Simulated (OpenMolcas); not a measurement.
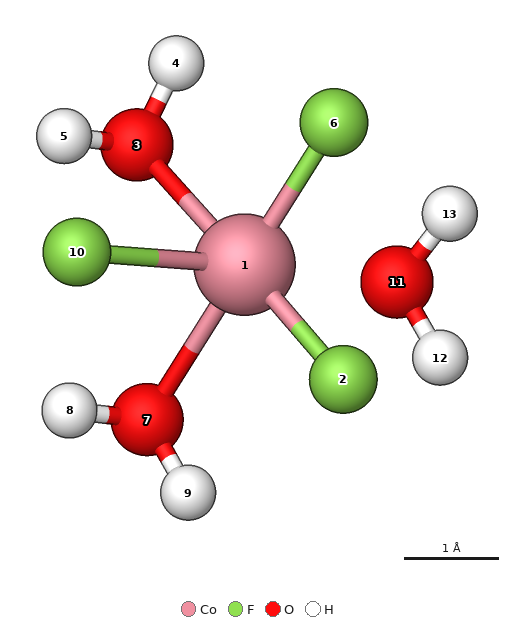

Fig. 1: The structure as given in the input (ball-and-stick view, seen at a tilt; atoms are numbered from 1 in the order of the input). Sticks mark near contacts. Bond lengths as drawn: Co–F 1.87 to 2.17 Å, Co–O 2.07 Å and H–O 0.96 to 0.97 Å.

# Single-point calculation, with input and output: CoH6O3F3 (charge −1) (part 1 of 3)

The run: single-point calculation of CoH6O3F3, charge −1, multiplicity 2. Method and program: NEVPT2/ANO-R1, sfX2C (OpenMolcas 26.06).

The geometry comes from this level: GFN2-xTB.

### Log
```
--- Start Module: gateway ---

                                              &GATEWAY

                       available to each process: 1.9 GB of memory, 1 thread

++    Symmetry information:
      ---------------------

                    Character Table for C1

                             E
                    a        1  x, y, xy, Rz, z, xz, Ry, yz, Rx, I
--

++    Basis set information:
      ----------------------

      Basis set label: CO.ANO-R...5S3P2D1F.

      Electronic valence basis set:
      ------------------
      Associated Effective Charge  27.000000 au
      Associated Actual Charge     27.000000 au
      Nuclear Model: Finite nucleus - Gaussian distribution
        Gaussian exponent, Xi/bohr**(-2):  2.87167E+08

      Shell  nPrim  nBasis  Cartesian Spherical Contaminant
         s      20       5        X
         p      12       3        X
         d       9       2                 X
         f       5       1                 X

      Basis set label: F.ANO-R...3S2P1D.

      Electronic valence basis set:
      ------------------
      Associated Effective Charge   9.000000 au
      Associated Actual Charge      9.000000 au
      Nuclear Model: Finite nucleus - Gaussian distribution
        Gaussian exponent, Xi/bohr**(-2):  5.35469E+08

      Shell  nPrim  nBasis  Cartesian Spherical Contaminant
         s      13       3        X
         p       8       2        X
         d       4       1                 X

      Basis set label: O.ANO-R...3S2P1D.

      Electronic valence basis set:
      ------------------
      Associated Effective Charge   8.000000 au
      Associated Actual Charge      8.000000 au
      Nuclear Model: Finite nucleus - Gaussian distribution
        Gaussian exponent, Xi/bohr**(-2):  5.86314E+08

      Shell  nPrim  nBasis  Cartesian Spherical Contaminant
         s      13       3        X
         p       8       2        X
         d       4       1                 X

      Basis set label: H.ANO-R...2S1P.

      Electronic valence basis set:
      ------------------
      Associated Effective Charge   1.000000 au
      Associated Actual Charge      1.000000 au
      Nuclear Model: Finite nucleus - Gaussian distribution
        Gaussian exponent, Xi/bohr**(-2):  2.12482E+09

      Shell  nPrim  nBasis  Cartesian Spherical Contaminant
         s       7       2        X
         p       4       1        X
--

++    Molecular structure info:
      -------------------------

                    ************************************************
                    **** Cartesian Coordinates / bohr, angstrom ****
                    ************************************************

     Center  Label                x              y              z                     x              y              z
        1      CO1              0.534112       0.545828       0.493596              0.282640       0.288840       0.261200
        2      F2               0.176935       0.555825       4.003649              0.093630       0.294130       2.118640
        3      F6               4.031750       0.099267       0.486321              2.133510       0.052530       0.257350
        4      F10              0.164406       4.521737      -0.464249              0.087000       2.392800      -0.245670
        5      O3               0.739658       0.346689      -3.406005              0.391410       0.183460      -1.802380
        6      O7              -3.360198       0.869992       0.386732             -1.778140       0.460380       0.204650
        7      O11              0.336825      -3.928589       0.815266              0.178240      -2.078920       0.431420
        8      H4               2.406396      -0.217791      -3.895274              1.273410      -0.115250      -2.061290
        9      H5               0.662614       2.126471      -3.821536              0.350640       1.125280      -2.022270
       10      H8              -3.531955       2.602776      -0.173515             -1.869030       1.377330      -0.091820
       11      H9              -3.941118       0.844953       2.119063             -2.085550       0.447130       1.121360
       12      H12             -0.346160      -4.138122       2.489998             -0.183180      -2.189800       1.317650
       13      H13              2.126754      -4.229018       0.965934              1.125430      -2.237900       0.511150

                    ***************************************
                    *    InterNuclear Distances / bohr    *
                    ***************************************

               1 CO1           2 F2            3 F6            4 F10           5 O3            6 O7
    1 CO1      0.000000
    2 F2       3.528193        0.000000
    3 F6       3.526037        5.238286        0.000000
    4 F10      4.106336        5.974172        5.951316        0.000000
    5 O3       3.910089        7.433933        5.103850        5.139636        0.000000
    6 O7       3.909239        5.068737        7.432686        5.146090        5.609591        0.000000
    7 O11      4.490302        5.504664        5.475793        8.548386        6.021578        6.072726
    8 H4       4.832261        8.243905        4.684087        6.265905        1.826483        7.264465
    9 H5       4.597316        7.996021        5.832518        4.154141        1.829269        5.955777
   10 H8       4.605320        5.949334        7.994533        4.174927        5.812538        1.829185
   11 H9       4.770671        4.538020        8.172424        6.086672        7.258396        1.827311
   12 H12      5.167194        4.959628        6.413757        9.164137        7.487014        6.212033
   13 H13      5.055568        5.993683        4.753219        9.081406        6.478810        7.512791

               7 O11           8 H4            9 H5           10 H8           11 H9           12 H12
    7 O11      0.000000
    8 H4       6.343684        0.000000
    9 H5       7.633468        2.922632        0.000000
   10 H8       7.655317        7.554542        5.579367        0.000000
   11 H9       6.541207        8.808667        7.624130        2.917751        0.000000
   12 H12      1.820741        7.982309        8.949761        7.917279        6.155677        0.000000
   13 H13      1.821210        6.308683        8.090477        8.943867        7.993371        2.906259

              13 H13
   13 H13      0.000000

                    *******************************************
                    *    InterNuclear Distances / angstrom    *
                    *******************************************

               1 CO1           2 F2            3 F6            4 F10           5 O3            6 O7
    1 CO1      0.000000
    2 F2       1.867039        0.000000
    3 F6       1.865898        2.771982        0.000000
    4 F10      2.172979        3.161395        3.149301        0.000000
    5 O3       2.069130        3.933868        2.700841        2.719778        0.000000
    6 O7       2.068680        2.682260        3.933208        2.723193        2.968468        0.000000
    7 O11      2.376165        2.912943        2.897665        4.523611        3.186482        3.213548
    8 H4       2.557122        4.362486        2.478712        3.315774        0.966533        3.844189
    9 H5       2.432795        4.231312        3.086436        2.198277        0.968008        3.151661
   10 H8       2.437030        3.148252        4.230525        2.209276        3.075862        0.967963
   11 H9       2.524531        2.401417        4.324661        3.220928        3.840978        0.966971
   12 H12      2.734361        2.624522        3.394014        4.849452        3.961957        3.287266
   13 H13      2.675292        3.171721        2.515295        4.805673        3.428439        3.975598

               7 O11           8 H4            9 H5           10 H8           11 H9           12 H12
    7 O11      0.000000
    8 H4       3.356933        0.000000
    9 H5       4.039457        1.546590        0.000000
   10 H8       4.051019        3.997691        2.952474        0.000000
   11 H9       3.461458        4.661346        4.034516        1.544007        0.000000
   12 H12      0.963495        4.224056        4.736009        4.189643        3.257444        0.000000
   13 H13      0.963743        3.338411        4.281296        4.732890        4.229910        1.537926

              13 H13
   13 H13      0.000000

                    **************************************
                    *    Valence Bond Angles / degree    *
                    **************************************
                          Atom centers                 Phi
                      8 H4       5 O3       9 H5       106.16
                     10 H8       6 O7      11 H9       105.87
                     12 H12      7 O11     13 H13      105.88
                      5 O3       8 H4       9 H5        36.95
                      5 O3       9 H5       8 H4        36.89
                      6 O7      10 H8      11 H9        37.04
                      6 O7      11 H9      10 H8        37.09
                      7 O11     12 H12     13 H13       37.07
                      7 O11     13 H13     12 H12       37.06
--

            Nuclear Potential Energy            644.96345401 au

--- Stop Module: gateway /rc=_RC_ALL_IS_WELL_ ---
--- Module gateway spent 1 second ---

--- Start Module: seward ---

                                              &SEWARD

                       available to each process: 1.9 GB of memory, 1 thread

               SEWARD will generate:
                  Multipole Moment integrals up to order  2
                  Kinetic Energy integrals
                  Nuclear Attraction integrals (finite nuclei - Gaussian type)
                  One-Electron Hamiltonian integrals
                  Velocity integrals
                  Relativistic X2C integrals
                  Orbital angular momentum around (  0.4436   0.4949   0.4000 )
                  Velocity quadrupole around (  0.4436   0.4949   0.4000 )
                  Atomic mean-field integrals
                  RI decomposed two-electron repulsion integrals stored Cholesky style
                   - acCD auxiliary basis
                   - CD Threshold:   1.00E-04

                   Integrals are discarded if absolute value <: 1.00E-14
                   Integral cutoff threshold is set to       <: 1.00E-16

            Nuclear Potential Energy            644.96345401 au

      Basis set specifications :
      Symmetry species         a
      Basis functions          145

--- Stop Module: seward /rc=_RC_ALL_IS_WELL_ ---
--- Module seward spent 6 seconds ---

--- Start Module: rasscf ---

                                              &RASSCF

                       available to each process: 1.9 GB of memory, 1 thread

      Header of the ONEINT file:
      --------------------------

      OrdInt status: non-squared

      Cartesian coordinates in angstrom:
      -----------------------------------------------------
      No.  Label        X            Y            Z
      -----------------------------------------------------
       1   CO1        0.28264000   0.28884000   0.26120000
       2   F2         0.09363000   0.29413000   2.11864000
       3   F6         2.13351000   0.05253000   0.25735000
       4   F10        0.08700000   2.39280000  -0.24567000
       5   O3         0.39141000   0.18346000  -1.80238000
       6   O7        -1.77814000   0.46038000   0.20465000
       7   O11        0.17824000  -2.07892000   0.43142000
       8   H4         1.27341000  -0.11525000  -2.06129000
       9   H5         0.35064000   1.12528000  -2.02227000
      10   H8        -1.86903000   1.37733000  -0.09182000
      11   H9        -2.08555000   0.44713000   1.12136000
      12   H12       -0.18318000  -2.18980000   1.31765000
      13   H13        1.12543000  -2.23790000   0.51115000
      -----------------------------------------------------
      Nuclear repulsion energy =  644.96345401

++    Wave function specifications:
      -----------------------------

      Number of closed shell electrons          78
      Number of electrons in active shells       7
      Max number of holes in RAS1 space          0
      Max nr of electrons in RAS3 space          0
      Number of inactive orbitals               39
      Number of active orbitals                  5
      Number of secondary orbitals             101
      Spin quantum number                      0.5
      State symmetry                             1
--

++    Orbital specifications:
      -----------------------

      Symmetry species                           1
                                                 a
      Frozen orbitals                            0
      Inactive orbitals                         39
      Active orbitals                            5
      RAS1 orbitals                              0
      RAS2 orbitals                              5
      RAS3 orbitals                              0
      Secondary orbitals                       101
      Deleted orbitals                           0
      Number of basis functions                145
--

++    CI expansion specifications:
      ----------------------------

      Number of CSFs                            40
      Number of determinants                    50
      Number of root(s) required                 1
      Root chosen for geometry opt.              1
      CI root used                               1

      highest root included in the CI            1
      max. size of the explicit Hamiltonian     40
--

++    Optimization specifications:
      ----------------------------

      RASSCF algorithm: LK RI/DF
      Maximum number of macro iterations       200
      Maximum number of SX iterations          100
      Threshold for RASSCF energy            1.000E-08
      Threshold for max MO rotation          1.000E-01
      Threshold for max BLB element          1.000E-04
      Level shift parameter                  5.000E-01
      Make Quasi-Newton update
--

      The MO-coefficients are taken from the file:
      step2.RasOrb
      Title: RASSCF average (pseudo-natural) orbitals

      Total molecular charge   -1.00

      ************************************************************************************************************************
      *                                            Wave function control section                                             *
      ************************************************************************************************************************

                                         RASSCF iterations: Energy and convergence statistics
                                         ----------------------------------------------------
```

The OpenMolcas run behind this (13 atoms in its input) took 20 s (wall time) on one thread of AMD EPYC 9R45 (Zen 5). The command was `pymolcas step10.inp > step10.log`. The host was shared with other jobs, which can slow a run.
